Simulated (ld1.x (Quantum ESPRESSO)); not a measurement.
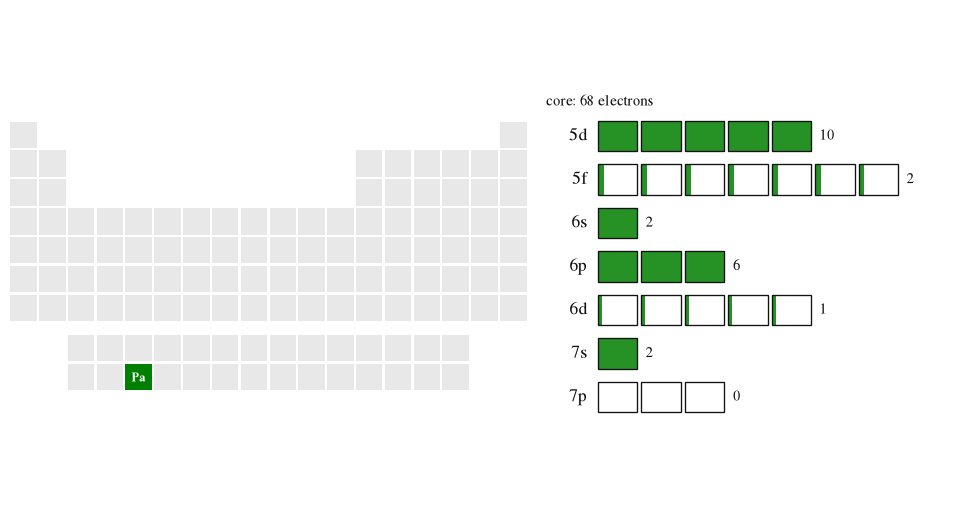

Left, the place of protactinium in the periodic table; right, the valence shells of the reference configuration: a box for each of the 2l + 1 orbitals, shaded by the share of the shell that is filled, with the electron count at the right.

# Pseudopotential generation for Pa (part 1 of 2)

System: protactinium (Pa, Z = 91), core [Xe] 4f14, reference valence 5d10 5f2 6s2 6p6 6d1 7s2 7p0, valence charge 23.
Method: ultrasoft potential, PBE, scalar-relativistic, made with ld1.x (Quantum ESPRESSO) 7.5.

**Input**
```
 &input
   title='Pa', zed=91., rel=1, dft='PBE', iswitch=3,
   config='[Rn] 5f2 6d1 7s2 7p0',
   nld=4, rlderiv=3.85, eminld=-9.0, emaxld=5.0, deld=0.04
 /
 &inputp
   pseudotype=3, tm=.true., lloc=-2, rcloc=1.75,
   nlcc=.true., new_core_ps=.true.,
   which_augfun='PSQ', rmatch_augfun_nc=.true.,
   file_pseudopw='Pa.UPF', file_wfcaegen='ae.wfc', file_wfcncgen='nc.wfc', file_beta='beta', file_chi='chi', file_wfcusgen='us.wfc'
 /
8
6S  1  0   2.00   0.00  2.00  2.26  0.0
7S  2  0   2.00   0.00  2.00  2.26  0.0
6P  2  1   6.00   0.00  2.75  3.55  0.0
7P  3  1   0.00   0.00  2.75  3.55  0.0
5D  3  2  10.00   0.00  1.35  1.60  0.0
6D  4  2   1.00   0.00  1.35  1.60  0.0
5F  4  3   2.00   0.00  1.10  1.30  0.0
5F  4  3   0.00   3.35  1.10  1.30  0.0
 &test
   configts(1)='5d10 5f2 6s2 6p6 6d1 7s2 7p0'
 /
```

**Input of the test run**
```
 &input
   title='Pa', zed=91., rel=1, dft='PBE', iswitch=2,
   config='[Rn] 5f2 6d1 7s2 7p0'
 /
 &test
   file_pseudo='Pa.UPF', nconf=8,
   configts(1)='5d10 5f2 6s2 6p6 6d1 7s2 7p0',
   configts(2)='5d10 5f2 6s2 6p6 6d1 7s1 7p0',
   configts(3)='5d10 5f2 6s2 6p6 6d1 7s0 7p0',
   configts(4)='5d10 5f2 6s2 6p6 6d0 7s0 7p0',
   configts(5)='5d10 5f2 6s2 6p6 6d1 7s0 7p2',
   configts(6)='5d10 5f3 6s2 6p6 6d1 7s0 7p0',
   configts(7)='5d10 5f2 6s2 6p6 6d2 7s1 7p0',
   configts(8)='5d10 5f3 6s2 6p6 6d0 7s1 7p0'
 /
```

Hardware: 1 CPU thread, shared host.

Launched with:
```bash
ld1.x < Pa.in > Pa.out
```

**Log**
```
     Program LD1 v.7.5
     --------------------------- All-electron run ----------------------------

     Pa
     scalar relativistic calculation

     atomic number is 91.00
     dft =PBE   lsd =0 sic =0 latt =0  beta=0.20 tr2=1.0E-14
     Exchange-correlation= PBE
                           (   1   4   3   4   0   0   0)
     mesh =1291 r(mesh) = 100.90107 a.u. xmin = -7.00 dx = 0.01250
     1 Ry =  13.60569312 eV, c = 137.03599908

     n l     nl                  e(Ry)          e(Ha)          e(eV)
     1 0     1S 1( 2.00)     -8309.3682     -4154.6841   -113054.7136
     2 0     2S 1( 2.00)     -1547.1086      -773.5543    -21049.4855
     2 1     2P 1( 6.00)     -1289.2158      -644.6079    -17540.6744
     3 0     3S 1( 2.00)      -389.0937      -194.5469     -5293.8897
     3 1     3P 1( 6.00)      -317.3391      -158.6695     -4317.6178
     4 0     4S 1( 2.00)       -98.3996       -49.1998     -1338.7954
     4 1     4P 1( 6.00)       -74.9632       -37.4816     -1019.9258
     3 2     3D 1(10.00)      -254.2546      -127.1273     -3459.3097
     5 0     5S 1( 2.00)       -21.6565       -10.8282      -294.6516
     5 1     5P 1( 6.00)       -14.4733        -7.2367      -196.9195
     4 2     4D 1(10.00)       -51.0837       -25.5419      -695.0297
     6 0     6S 1( 2.00)        -3.3570        -1.6785       -45.6739
     5 2     5D 1(10.00)        -6.8434        -3.4217       -93.1086
     4 3     4F 1(14.00)       -25.6422       -12.8211      -348.8803
     6 1     6P 1( 6.00)        -1.6463        -0.8231       -22.3986
     5 3     5F 1( 2.00)        -0.1726        -0.0863        -2.3489
     6 2     6D 1( 1.00)        -0.1739        -0.0869        -2.3655
     7 0     7S 1( 2.00)        -0.3059        -0.1529        -4.1615
     7 1     7P 1( 0.00)        -0.0856        -0.0428        -1.1643

     final scf error:  9.7E-15 reached in  32 iterations

     Etot =  -54411.832581 Ry,  -27205.916291 Ha, -740310.696359 eV

     Ekin =   63787.026326 Ry,   31893.513163 Ha,  867866.705417 eV
     Encl = -137565.747270 Ry,  -68782.873635 Ha,-1871677.341586 eV
     Eh   =   20292.241777 Ry,   10146.120889 Ha,  276090.014398 eV
     Exc  =    -925.353414 Ry,    -462.676707 Ha,  -12590.074588 eV

     normalization and overlap integrals

     s(1S/1S) =  1.000000  <r> =   0.0139  <r2> =    0.0003  r(max) =   0.0082
     s(2S/2S) =  1.000000  <r> =   0.0582  <r2> =    0.0040  r(max) =   0.0492
     s(2P/2P) =  1.000000  <r> =   0.0541  <r2> =    0.0036  r(max) =   0.0419
     s(3S/3S) =  1.000000  <r> =   0.1502  <r2> =    0.0258  r(max) =   0.1390
     s(3P/3P) =  1.000000  <r> =   0.1543  <r2> =    0.0276  r(max) =   0.1407
     s(4S/4S) =  1.000000  <r> =   0.3258  <r2> =    0.1197  r(max) =   0.3093
     s(4P/4P) =  1.000000  <r> =   0.3506  <r2> =    0.1395  r(max) =   0.3293
     s(3D/3D) =  1.000000  <r> =   0.1403  <r2> =    0.0230  r(max) =   0.1152
     s(5S/5S) =  1.000000  <r> =   0.6818  <r2> =    0.5194  r(max) =   0.6467
     s(5P/5P) =  1.000000  <r> =   0.7680  <r2> =    0.6617  r(max) =   0.7147
     s(4D/4D) =  1.000000  <r> =   0.3642  <r2> =    0.1526  r(max) =   0.3334
     s(6S/6S) =  1.000000  <r> =   1.5090  <r2> =    2.5431  r(max) =   1.3863
     s(5D/5D) =  1.000000  <r> =   0.9066  <r2> =    0.9337  r(max) =   0.8201
     s(4F/4F) =  1.000000  <r> =   0.3622  <r2> =    0.1539  r(max) =   0.2906
     s(6P/6P) =  1.000000  <r> =   1.8638  <r2> =    3.9117  r(max) =   1.6514
     s(5F/5F) =  1.000000  <r> =   1.6147  <r2> =    3.3747  r(max) =   1.1070
     s(6D/6D) =  1.000000  <r> =   3.3389  <r2> =   13.3847  r(max) =   2.4636
     s(7S/7S) =  1.000000  <r> =   4.1363  <r2> =   19.3408  r(max) =   3.5400
     s(7P/7P) =  1.000000  <r> =   6.1627  <r2> =   43.6164  r(max) =   5.0236

     ------------------------ End of All-electron run ------------------------

     --------------------- Generating US pseudopotential ---------------------

      Generating local potential from pseudized AE potential:
      Matching radius rcloc =   1.7500
      Enforcing V''(0)=0 (lloc=-2)

      Local pseudo, rcloc= 1.758 Estimated cut-off energy=    10.20 Ry

      Computing core charge for nlcc:

       r > 0.65 : true rho core
      Core charge pseudized with two Bessel functions
      Integrated core pseudo-charge :  25.55
      Wfc-us  6S rcutus= 2.257  Estimated cut-off energy=    10.77 Ry
      Wfc-us  7S rcutus= 2.257  Estimated cut-off energy=    21.17 Ry
      Wfc-us  6P rcutus= 3.540  Estimated cut-off energy=     7.10 Ry
      Wfc-us  7P rcutus= 3.540  Estimated cut-off energy=    13.27 Ry
      Wfc-us  5D rcutus= 1.591  Estimated cut-off energy=    49.38 Ry
      Wfc-us  6D rcutus= 1.591  Estimated cut-off energy=    39.70 Ry
      Wfc-us  5F rcutus= 1.302  Estimated cut-off energy=    90.82 Ry
      Wfc-us  5F rcutus= 1.302  Estimated cut-off energy=   105.42 Ry

     Q pseudized with Bessel functions
     Expected ecutrho=     526.8918 due to l1=  3   l2=  3

     ------------------- End of pseudopotential generation -------------------

     --------------------------- All-electron run ----------------------------

     Pa
     scalar relativistic calculation

     atomic number is 91.00
     dft =PBE   lsd =0 sic =0 latt =0  beta=0.20 tr2=1.0E-14
     Exchange-correlation= PBE
                           (   1   4   3   4   0   0   0)
     mesh =1291 r(mesh) = 100.90107 a.u. xmin = -7.00 dx = 0.01250
     1 Ry =  13.60569312 eV, c = 137.03599908

     n l     nl                  e(Ry)          e(Ha)          e(eV)
     1 0     1S 1( 2.00)     -8309.3682     -4154.6841   -113054.7136
     2 0     2S 1( 2.00)     -1547.1086      -773.5543    -21049.4855
     2 1     2P 1( 6.00)     -1289.2158      -644.6079    -17540.6744
     3 0     3S 1( 2.00)      -389.0937      -194.5469     -5293.8897
     3 1     3P 1( 6.00)      -317.3391      -158.6695     -4317.6178
     4 0     4S 1( 2.00)       -98.3996       -49.1998     -1338.7954
     4 1     4P 1( 6.00)       -74.9632       -37.4816     -1019.9258
     3 2     3D 1(10.00)      -254.2546      -127.1273     -3459.3097
     5 0     5S 1( 2.00)       -21.6565       -10.8282      -294.6516
     5 1     5P 1( 6.00)       -14.4733        -7.2367      -196.9195
     4 2     4D 1(10.00)       -51.0837       -25.5419      -695.0297
     6 0     6S 1( 2.00)        -3.3570        -1.6785       -45.6739
     5 2     5D 1(10.00)        -6.8434        -3.4217       -93.1086
     4 3     4F 1(14.00)       -25.6422       -12.8211      -348.8803
     6 1     6P 1( 6.00)        -1.6463        -0.8231       -22.3986
     5 3     5F 1( 2.00)        -0.1726        -0.0863        -2.3489
     6 2     6D 1( 1.00)        -0.1739        -0.0869        -2.3655
     7 0     7S 1( 2.00)        -0.3059        -0.1529        -4.1615
     7 1     7P 1( 0.00)        -0.0856        -0.0428        -1.1643

     final scf error:  9.7E-15 reached in  32 iterations

     Etot =  -54411.832581 Ry,  -27205.916291 Ha, -740310.696359 eV

     Ekin =   63787.026326 Ry,   31893.513163 Ha,  867866.705417 eV
     Encl = -137565.747270 Ry,  -68782.873635 Ha,-1871677.341586 eV
     Eh   =   20292.241777 Ry,   10146.120889 Ha,  276090.014398 eV
     Exc  =    -925.353414 Ry,    -462.676707 Ha,  -12590.074588 eV

     normalization and overlap integrals

     s(1S/1S) =  1.000000  <r> =   0.0139  <r2> =    0.0003  r(max) =   0.0082
     s(2S/2S) =  1.000000  <r> =   0.0582  <r2> =    0.0040  r(max) =   0.0492
     s(2P/2P) =  1.000000  <r> =   0.0541  <r2> =    0.0036  r(max) =   0.0419
     s(3S/3S) =  1.000000  <r> =   0.1502  <r2> =    0.0258  r(max) =   0.1390
     s(3P/3P) =  1.000000  <r> =   0.1543  <r2> =    0.0276  r(max) =   0.1407
     s(4S/4S) =  1.000000  <r> =   0.3258  <r2> =    0.1197  r(max) =   0.3093
     s(4P/4P) =  1.000000  <r> =   0.3506  <r2> =    0.1395  r(max) =   0.3293
     s(3D/3D) =  1.000000  <r> =   0.1403  <r2> =    0.0230  r(max) =   0.1152
     s(5S/5S) =  1.000000  <r> =   0.6818  <r2> =    0.5194  r(max) =   0.6467
     s(5P/5P) =  1.000000  <r> =   0.7680  <r2> =    0.6617  r(max) =   0.7147
     s(4D/4D) =  1.000000  <r> =   0.3642  <r2> =    0.1526  r(max) =   0.3334
     s(6S/6S) =  1.000000  <r> =   1.5090  <r2> =    2.5431  r(max) =   1.3863
     s(5D/5D) =  1.000000  <r> =   0.9066  <r2> =    0.9337  r(max) =   0.8201
     s(4F/4F) =  1.000000  <r> =   0.3622  <r2> =    0.1539  r(max) =   0.2906
     s(6P/6P) =  1.000000  <r> =   1.8638  <r2> =    3.9117  r(max) =   1.6514
     s(5F/5F) =  1.000000  <r> =   1.6147  <r2> =    3.3747  r(max) =   1.1070
     s(6D/6D) =  1.000000  <r> =   3.3389  <r2> =   13.3847  r(max) =   2.4636
     s(7S/7S) =  1.000000  <r> =   4.1363  <r2> =   19.3408  r(max) =   3.5400
     s(7P/7P) =  1.000000  <r> =   6.1627  <r2> =   43.6164  r(max) =   5.0236

     ------------------------ End of All-electron run ------------------------

     Computing logarithmic derivative in   3.83976
     Computing logarithmic derivative in   3.83976
     Computing the partial wave expansion
     R is outside the sphere for l=    0 j= 0.00
     R is outside the sphere for l=    0 j= 0.00
     R is outside the sphere for l=    1 j= 0.00
     R is outside the sphere for l=    1 j= 0.00
     R is outside the sphere for l=    2 j= 0.00
     R is outside the sphere for l=    2 j= 0.00
     R is outside the sphere for l=    3 j= 0.00
     R is outside the sphere for l=    3 j= 0.00

     ---------------------- Testing the pseudopotential ----------------------

     Pa
     scalar relativistic calculation

     atomic number is 91.00   valence charge is 23.00
     dft =PBE   lsd =0 sic =0 latt =0  beta=0.20 tr2=1.0E-14
     mesh =1291 r(mesh) = 100.90107 xmin = -7.00 dx = 0.01250

     n l     nl             e AE (Ry)        e PS (Ry)    De AE-PS (Ry)
     3 2     5D   1(10.00)       -6.84335       -6.84330       -0.00005
     4 3     5F   1( 2.00)       -0.17264       -0.17261       -0.00003
     1 0     6S   1( 2.00)       -3.35697       -3.35696       -0.00002
     2 1     6P   1( 6.00)       -1.64627       -1.64625       -0.00002
     4 2     6D   1( 1.00)       -0.17386       -0.17383       -0.00002
     2 0     7S   1( 2.00)       -0.30586       -0.30585       -0.00001
     3 1     7P   1( 0.00)       -0.08557       -0.08558        0.00000

     eps = 7.9E-15  iter =  8

     Etot =  -54411.832581 Ry,  -27205.916291 Ha, -740310.696359 eV
     Etotps =  -498.238317 Ry,    -249.119158 Ha,   -6778.877643 eV

     Ekin =      83.894524 Ry,      41.947262 Ha,    1141.443152 eV
     Encl =    -737.209359 Ry,    -368.604679 Ha,  -10030.244302 eV
     Ehrt =     320.151242 Ry,     160.075621 Ha,    4355.879552 eV
     Ecxc =    -141.683691 Ry,     -70.841845 Ha,   -1927.704815 eV
     (Ecc =     -97.954702 Ry,     -48.977351 Ha,   -1332.741613 eV)
     Epseu=     -23.391034 Ry,     -11.695517 Ha,    -318.251230 eV

     ---------------------- End of pseudopotential test ----------------------
```

**Output of the test run (extracts)**
```
     ---------------------- Testing the pseudopotential ----------------------

     Pa
     scalar relativistic calculation

     atomic number is 91.00   valence charge is 23.00
     dft =PBE   lsd =0 sic =0 latt =0  beta=0.20 tr2=1.0E-14
     mesh =1291 r(mesh) = 100.90107 xmin = -7.00 dx = 0.01250

     n l     nl             e AE (Ry)        e PS (Ry)    De AE-PS (Ry)
     3 2     5D   1(10.00)       -6.84335       -6.84330       -0.00005
     4 3     5F   1( 2.00)       -0.17264       -0.17261       -0.00003
     1 0     6S   1( 2.00)       -3.35697       -3.35696       -0.00002
     2 1     6P   1( 6.00)       -1.64627       -1.64625       -0.00002
     4 2     6D   1( 1.00)       -0.17386       -0.17383       -0.00002
     2 0     7S   1( 2.00)       -0.30586       -0.30585       -0.00001
     3 1     7P   1( 0.00)       -0.08557       -0.08558        0.00000

     eps = 7.8E-15  iter =  8

     Etot =  -54411.832581 Ry,  -27205.916291 Ha, -740310.696359 eV
     Etotps =  -498.238317 Ry,    -249.119158 Ha,   -6778.877643 eV

     Ekin =      83.894524 Ry,      41.947262 Ha,    1141.443152 eV
     Encl =    -737.209359 Ry,    -368.604679 Ha,  -10030.244302 eV
     Ehrt =     320.151242 Ry,     160.075621 Ha,    4355.879552 eV
     Ecxc =    -141.683691 Ry,     -70.841845 Ha,   -1927.704815 eV
     (Ecc =     -97.954702 Ry,     -48.977351 Ha,   -1332.741613 eV)
     Epseu=     -23.391034 Ry,     -11.695517 Ha,    -318.251230 eV

     ---------------------- End of pseudopotential test ----------------------
```

(Continued in part 2.) Outcome of the run: generated, but the overlap operator is not positive, so unusable.

Time and hardware: the calculation behind this took 2.5 s of wall time on one thread (processor not recorded).
